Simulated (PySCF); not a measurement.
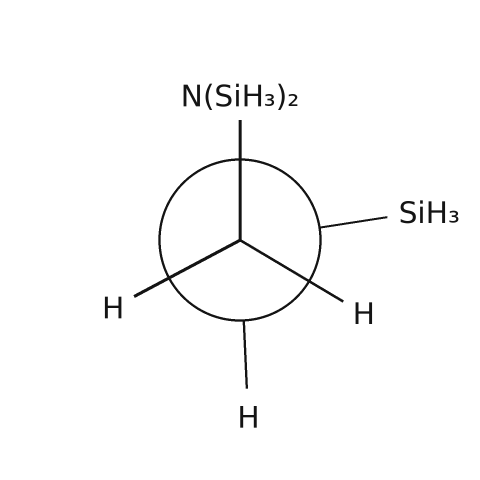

A Newman projection along the Si–P bond, silicon in front; angles are drawn as computed, but eclipsed bonds slightly apart. Geometry: an image of a reaction path computed with GFN2-xTB, not a minimum.

**Which molecule is it?**

H12NPSi4, [SiH3]P[SiH2]N([SiH3])[SiH3]

**What is the torsion angle from the front N(SiH3)2 to the back SiH3? The sign is positive where the front bond must turn clockwise to cover the back bond.**

81°, about perpendicular.

Timing: the PBE0/pcSseg-1 NMR shielding run behind this (18 atoms in its input) took 89 s on one thread (processor not recorded).
